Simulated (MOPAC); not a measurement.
## Frequency calculation of CCl2NSn (part 1 of 2)

- system: CCl2NSn, multiplicity 2, SMILES N#[C][Sn]([Cl])[Cl]
- method: PM6-D3, unrestricted, dispersion D3 (MOPAC 23.2.5)

The geometry was optimised with PM6-D3.

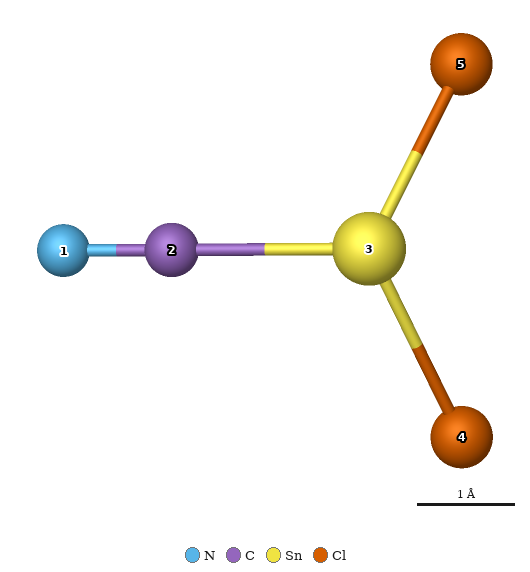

Figure 1. The structure as given in the input (ball-and-stick view, seen on its broad side; atoms are numbered from 1 in the order of the input). Sticks mark near contacts.

## Key numbers

| quantity | value |
| --- | --- |
| outcome | converged |
| heat of formation | 4.58 kcal/mol |
| basis functions | 30 |
| zero-point energy | 0.010182 hartree |
| wavenumbers, lowest and highest | 72 and 2324 cm⁻¹ |
| hardware | 1 thread of Arm Neoverse V1, 24 GiB of memory available, shared host |
| peak memory | 0.095 GiB |

## Remarks

MOPAC's energies along a path are heats of formation.

## Input file (job.mop)
```
pm6-d3 force charge=0 thermo aux(precision=9) threads=1
CCl2NSn frequencies

N     -1.945586 1     0.159776 1    -1.562824 1
C     -1.032310 1     0.273793 1    -0.873306 1
Sn     0.637583 1     0.502668 1     0.382456 1
Cl     0.040964 1    -0.164301 1     2.528805 1
Cl     2.387968 1    -0.757749 1    -0.486578 1
```

Run as:
```bash
mopac job.mop
```

## Log
```
MOPAC v23.2.5
PM6-D3 CALCULATION RESULTS

 *  PM6-D3     - CORRECT DISPERSION USING D3 METHOD
 *
 *
 *
 *                 CHARGE ON SYSTEM = 0
 *
 *
 *
 *  FORCE      - FORCE CALCULATION SPECIFIED
 *  THREADS=1  - MULTI-THREADING NOT USED
 *  AUX        - OUTPUT AUXILIARY INFORMATION
 *  THERMO     - THERMODYNAMIC QUANTITIES TO BE CALCULATED
pm6-d3 force charge=0 thermo aux(precision=9) threads=1
 CCl2NSn frequencies

   ATOM   CHEMICAL          X               Y               Z
  NUMBER   SYMBOL      (ANGSTROMS)     (ANGSTROMS)     (ANGSTROMS)

     1       N         -1.94558600  *   0.15977600  *  -1.56282400  *
     2       C         -1.03231000  *   0.27379300  *  -0.87330600  *
     3      Sn          0.63758300  *   0.50266800  *   0.38245600  *
     4      Cl          0.04096400  *  -0.16430100  *   2.52880500  *
     5      Cl          2.38796800  *  -0.75774900  *  -0.48657800  *

          CARTESIAN COORDINATES

    NO.       ATOM           X           Y           Z

     1         N         -1.9456      0.1598     -1.5628
     2         C         -1.0323      0.2738     -0.8733
     3        Sn          0.6376      0.5027      0.3825
     4        Cl          0.0410     -0.1643      2.5288
     5        Cl          2.3880     -0.7577     -0.4866

           Empirical Formula: C N Sn Cl2  =     5 atoms

      MOLECULAR POINT GROUP   :   Cs

          UHF CALCULATION, NO. OF ALPHA ELECTRONS =   14
                           NO. OF BETA  ELECTRONS =   13

          HEAT OF FORMATION =       4.580864 KCALS/MOLE

          CARTESIAN COORDINATE DERIVATIVES

   NUMBER  ATOM         X            Y            Z

     1       N     -0.069799    -0.001472    -0.013203
     2       C      0.069092    -0.001980     0.011103
     3      Sn      0.006013     0.008508     0.008030
     4      Cl      0.001217    -0.000828    -0.006296
     5      Cl     -0.006523    -0.004228     0.000366

 DIPOLE           X         Y         Z       TOTAL
 POINT-CHG.     1.981     3.977     0.146     4.446
 HYBRID        -0.285    -1.113    -0.041     1.149
 SUM            1.696     2.865     0.106     3.330

          GRADIENT NORM =   0.10112

          MOLECULAR WEIGHT =  215.61

          ROTATIONAL CONSTANTS IN CM(-1)

          A =    0.05778967   B =    0.05623953   C =    0.03228839

           PRINCIPAL MOMENTS OF INERTIA IN UNITS OF 10**(-40)*GRAM-CM**2

          A =      484.3902   B =      497.7416   C =      866.9602

          ORIENTATION OF MOLECULE IN FORCE CALCULATION

    NO.       ATOM         X         Y         Z

     1          N      -3.1686    0.3283    0.0129
     2          C      -2.0186    0.3283    0.0129
     3         Sn       0.0832    0.3493    0.0129
     4         Cl       0.8301   -0.7758    1.9059
     5         Cl       0.8272   -0.6347   -1.9584

    FIRST DERIVATIVES WILL BE USED IN THE CALCULATION OF SECOND DERIVATIVES

          ESTIMATED TIME TO COMPLETE CALCULATION =        0.47 SECONDS

    FOR POINT-GROUP Cs   THERE ARE   2 UNIQUE SYMMETRY FUNCTIONS.

 STEP:   1 TIME =     0.01 SECS, INTEGRAL =      0.01 TIME LEFT: 172799.98
 STEP:   2 TIME =     0.02 SECS, INTEGRAL =      0.02 TIME LEFT: 172799.96
 STEP:   3 TIME =     0.01 SECS, INTEGRAL =      0.03 TIME LEFT: 172799.95
 STEP:   4 TIME =     0.02 SECS, INTEGRAL =      0.05 TIME LEFT: 172799.94
 STEP:   5 TIME =     0.01 SECS, INTEGRAL =      0.05 TIME LEFT: 172799.93
 STEP:   6 TIME =     0.02 SECS, INTEGRAL =      0.07 TIME LEFT: 172799.91
 STEP:   7 TIME =     0.01 SECS, INTEGRAL =      0.08 TIME LEFT: 172799.91
 STEP:   8 TIME =     0.01 SECS, INTEGRAL =      0.09 TIME LEFT: 172799.90
 STEP:   9 TIME =     0.02 SECS, INTEGRAL =      0.10 TIME LEFT: 172799.88
 STEP:  10 TIME =     0.01 SECS, INTEGRAL =      0.11 TIME LEFT: 172799.88
 STEP:  11 TIME =     0.01 SECS, INTEGRAL =      0.12 TIME LEFT: 172799.87
 STEP:  12 TIME =     0.01 SECS, INTEGRAL =      0.12 TIME LEFT: 172799.86
 STEP:  13                       INTEGRAL =      0.12 TIME LEFT: 172799.86
 STEP:  14                       INTEGRAL =      0.12 TIME LEFT: 172799.86
 STEP:  15                       INTEGRAL =      0.12 TIME LEFT: 172799.86

(To convert to Hartree/Bohr^2, multiply by (10^(-21) x N x a0^2)/(4.184 x 627.51) =  0.0642)

           FORCE MATRIX IN MILLIDYNES/ANGSTROM

                  N  1       C  2      Sn  3      Cl  4      Cl  5
 ------------------------------------------------------------------
     N    1  20.408280
     C    2  19.910418  21.895241
    Sn    3   0.542652   2.034629   4.423873
    Cl    4   0.025693   0.101192   1.991487   2.059070
    Cl    5   0.025636   0.100722   1.991103   0.106671   2.059070

          HEAT OF FORMATION =       4.580864 KCALS/MOLE

          ZERO POINT ENERGY       6.389 KCAL/MOL

           NORMAL COORDINATE ANALYSIS (Total motion = 1 Angstrom)

   Root No.       1         2         3         4         5         6         7         8

                 1 A"      1 A'      2 A'      3 A'      2 A"      4 A'      3 A"      5 A'

                  72.2      84.9      91.2     341.4     357.0     370.5     385.9     441.9

           1    0.0071   -0.1066    0.0173    0.0898    0.0027   -0.0187   -0.0039    0.4390
           2   -0.0156    0.2510   -0.2530    0.1121   -0.0044   -0.2654    0.0107   -0.0206
           3    0.4146    0.0112   -0.0075    0.0077    0.1504   -0.0099   -0.2362   -0.0054
           4    0.0031   -0.1065    0.0170    0.0877   -0.0051   -0.0190    0.0086    0.4168
           5   -0.0064    0.0957   -0.0457   -0.2164    0.0141    0.5326   -0.0199    0.0578
           6    0.1768    0.0052   -0.0002   -0.0076   -0.3069    0.0230    0.4973   -0.0029
           7   -0.0011   -0.1002    0.0126    0.0350   -0.0015    0.0108   -0.0011   -0.0995
           8    0.0026   -0.0218    0.1546   -0.0638    0.0039   -0.0475    0.0030    0.0012
           9   -0.0654    0.0007    0.0061   -0.0032   -0.0963   -0.0021   -0.0721    0.0016
          10   -0.1715    0.2046   -0.0288   -0.0924    0.0802   -0.0118    0.0202    0.0113
          11   -0.0002   -0.0232   -0.1939    0.1294   -0.1080    0.0440   -0.0494   -0.0079
          12    0.0006   -0.1235   -0.1881   -0.2238    0.1781   -0.0605    0.0809    0.0148
          13    0.1711    0.2090   -0.0259   -0.0899   -0.0746   -0.0106   -0.0177    0.0071
          14   -0.0001   -0.0353   -0.2083    0.1133    0.0917    0.0395    0.0420   -0.0077
          15   -0.0053    0.1151    0.1709    0.2340    0.1887    0.0637    0.0852   -0.0170

   Root No.       9

                 6 A'

                2324.4

           1   -0.4497
           2   -0.0007
           3    0.0069
           4    0.5468
           5    0.0016
           6   -0.0097
           7   -0.0023
           8   -0.0001
           9    0.0001
          10   -0.0004
          11   -0.0001
          12    0.0000
          13    0.0005
          14    0.0001
          15    0.0003

           MASS-WEIGHTED COORDINATE ANALYSIS (NORMAL COORDINATES)

   Root No.       1         2         3         4         5         6         7         8

                 1 A"      1 A'      2 A'      3 A'      2 A"      4 A'      3 A"      5 A'

                  72.2      84.9      91.2     341.4     357.0     370.5     385.9     441.9

           1    0.0115   -0.1548    0.0216    0.1277    0.0041   -0.0310   -0.0066    0.6687
           2   -0.0252    0.3645   -0.3155    0.1594   -0.0067   -0.4399    0.0179   -0.0314
           3    0.6690    0.0163   -0.0094    0.0110    0.2283   -0.0164   -0.3938   -0.0082
           4    0.0046   -0.1432    0.0196    0.1155   -0.0072   -0.0292    0.0133    0.5880
           5   -0.0096    0.1286   -0.0527   -0.2849    0.0199    0.8173   -0.0308    0.0815
           6    0.2642    0.0069   -0.0002   -0.0099   -0.4315    0.0352    0.7676   -0.0041
           7   -0.0049   -0.4234    0.0457    0.1448   -0.0065    0.0523   -0.0055   -0.4411
           8    0.0121   -0.0923    0.5613   -0.2641    0.0174   -0.2293    0.0144    0.0055
           9   -0.3074    0.0029    0.0220   -0.0132   -0.4254   -0.0101   -0.3496    0.0070
          10   -0.4402    0.4726   -0.0572   -0.2089    0.1936   -0.0312    0.0535    0.0274
          11   -0.0005   -0.0536   -0.3847    0.2927   -0.2607    0.1161   -0.1311   -0.0192
          12    0.0017   -0.2854   -0.3733   -0.5062    0.4302   -0.1596    0.2144    0.0359
          13    0.4394    0.4828   -0.0513   -0.2034   -0.1802   -0.0280   -0.0471    0.0171
          14   -0.0002   -0.0815   -0.4134    0.2563    0.2215    0.1043    0.1114   -0.0186
          15   -0.0135    0.2659    0.3391    0.5292    0.4559    0.1679    0.2260   -0.0412

   Root No.       9

                 6 A'

                2324.4

           1   -0.6639
           2   -0.0011
           3    0.0102
           4    0.7475
           5    0.0021
           6   -0.0133
           7   -0.0098
           8   -0.0004
           9    0.0003
          10   -0.0010
          11   -0.0001
          12    0.0001
          13    0.0011
          14    0.0003
          15    0.0007

          DESCRIPTION OF VIBRATIONS

 VIBRATION          1    1A"         ATOM PAIR     ENERGY CONTRIBUTION    RADIAL
 FREQUENCY            72.24         C 2 -- Sn3         +63.6% (167.1%)      0.0%
 TRANSITION DIPOLE   0.8399         Sn3 -- Cl4         +13.3% ( 76.5%)      4.9%
 TRAVEL (Ang.)       0.3763         Sn3 -- Cl5         +13.3% ( 76.3%)      3.6%
 REDUCED MASS        6.5936         N 1 -- C 2          +9.8% ( 65.7%)      0.0%
 EFFECTIVE MASS     45.6145
 FORCE CONSTANT      0.0203

 VIBRATION          2    1A'         ATOM PAIR     ENERGY CONTRIBUTION    RADIAL
 FREQUENCY            84.87         C 2 -- Sn3         +70.4% (294.5%)     62.6%
 TRANSITION DIPOLE   1.1894         Sn3 -- Cl5         +10.4% (113.2%)      0.4%
 TRAVEL (Ang.)       0.2649         Sn3 -- Cl4         +10.4% (113.1%)      0.1%
 REDUCED MASS       11.3193         N 1 -- C 2          +8.8% (104.1%)      0.2%
 EFFECTIVE MASS     94.8717
 FORCE CONSTANT      0.0480

 VIBRATION          3    2A'         ATOM PAIR     ENERGY CONTRIBUTION    RADIAL
 FREQUENCY            91.17         C 2 -- Sn3         +35.7% ( 96.8%)      0.3%
 TRANSITION DIPOLE   1.8384         Sn3 -- Cl5         +28.1% ( 85.9%)      1.2%
 TRAVEL (Ang.)       0.2024         Sn3 -- Cl4         +28.1% ( 85.9%)      1.0%
 REDUCED MASS       18.0617         N 1 -- C 2          +8.0% ( 45.9%)      0.0%
 EFFECTIVE MASS     70.6381
 FORCE CONSTANT      0.0885

 VIBRATION          4    3A'         ATOM PAIR     ENERGY CONTRIBUTION    RADIAL
 FREQUENCY           341.36         Sn3 -- Cl5         +30.6% ( 66.4%)     91.3%
 TRANSITION DIPOLE   2.4548         Sn3 -- Cl4         +30.5% ( 66.3%)     90.7%
 TRAVEL (Ang.)       0.1300         C 2 -- Sn3         +27.9% ( 63.4%)     67.0%
 REDUCED MASS       11.6962         N 1 -- C 2         +11.0% ( 39.8%)      0.1%
 EFFECTIVE MASS     39.1046
 FORCE CONSTANT      0.8030

 VIBRATION          5    2A"         ATOM PAIR     ENERGY CONTRIBUTION    RADIAL
 FREQUENCY           357.02         Sn3 -- Cl4         +33.2% ( 65.8%)     94.4%
 TRANSITION DIPOLE   3.7114         Sn3 -- Cl5         +33.1% ( 65.8%)     93.1%
 TRAVEL (Ang.)       0.1353         N 1 -- C 2         +20.3% ( 51.5%)      0.0%
 REDUCED MASS       10.3190         C 2 -- Sn3         +13.4% ( 41.8%)      1.1%
 EFFECTIVE MASS     43.0135
 FORCE CONSTANT      0.7749

 VIBRATION          6    4A'         ATOM PAIR     ENERGY CONTRIBUTION    RADIAL
 FREQUENCY           370.53         N 1 -- C 2         +55.0% ( 91.3%)      0.0%
 TRANSITION DIPOLE   0.8844         C 2 -- Sn3         +37.7% ( 75.5%)      0.5%
 TRAVEL (Ang.)       0.1686         Sn3 -- Cl4          +3.6% ( 23.5%)     67.0%
 REDUCED MASS        6.4020         Sn3 -- Cl5          +3.6% ( 23.5%)     67.6%
 EFFECTIVE MASS     18.2050
 FORCE CONSTANT      0.5179

 VIBRATION          7    3A"         ATOM PAIR     ENERGY CONTRIBUTION    RADIAL
 FREQUENCY           385.91         N 1 -- C 2         +47.1% ( 84.2%)      0.0%
 TRANSITION DIPOLE   1.9650         C 2 -- Sn3         +35.9% ( 73.5%)      0.0%
 TRAVEL (Ang.)       0.1626         Sn3 -- Cl4          +8.5% ( 35.8%)     87.8%
 REDUCED MASS        6.6127         Sn3 -- Cl5          +8.5% ( 35.7%)     85.9%
 EFFECTIVE MASS     25.2256
 FORCE CONSTANT      0.5802
```

The MOPAC run behind this (5 atoms in its input) took 0.18 s of wall time on one thread of Arm Neoverse V1. The machine was shared with other jobs, which can slow a run.
